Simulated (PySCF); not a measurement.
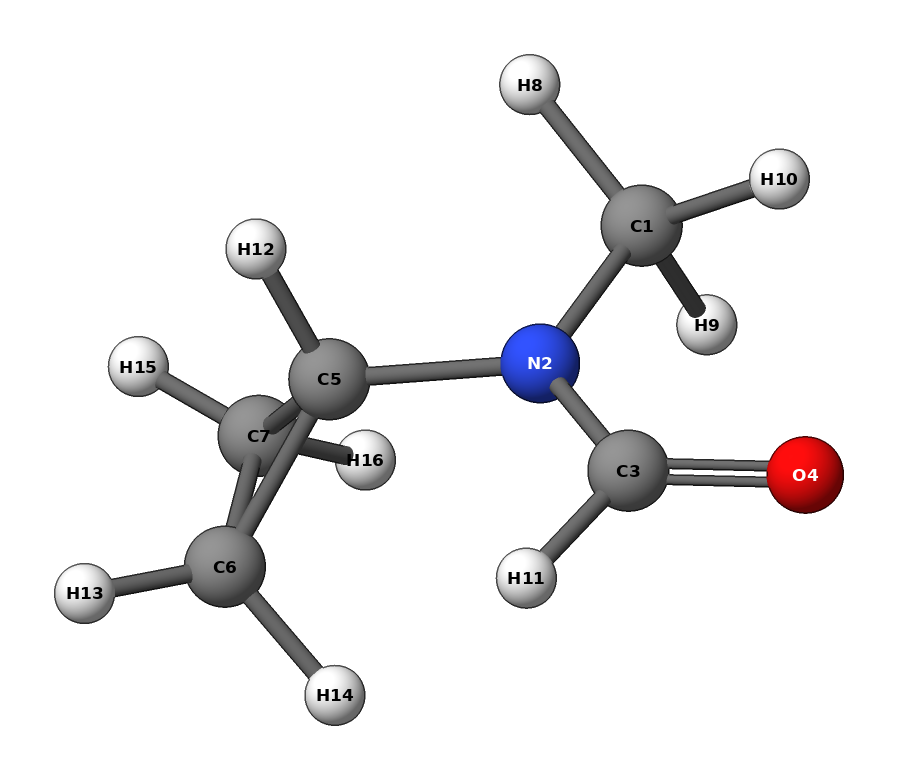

The questions are on isotropic NMR shieldings of the C atoms. Geometry: a distorted geometry made from a computed GFN2-xTB structure, not a minimum. Method: GIAO PBE0/pcSseg-1 NMR shielding, non-relativistic, gas phase (PySCF 2.14.0).

Q: Which C atom is the most shielded (lowest chemical shift)?

A: C7 (182.8 ppm).

Q: Which C atom is the least shielded (highest chemical shift)?

A: C3 (24.3 ppm).

Q: How wide is the range of C shifts?

A: 158.5 ppm.

Give the isotropic NMR shieldings of the C atoms atom by atom.

| atom | σ (ppm) |
| --- | --- |
| C1 | 117.6 |
| C3 | 24.3 |
| C5 | 143.6 |
| C6 | 176.6 |
| C7 | 182.8 |

Run time: the PBE0/pcSseg-1 NMR shielding run behind this (16 atoms in its input) took 39 s on one thread (processor not recorded).
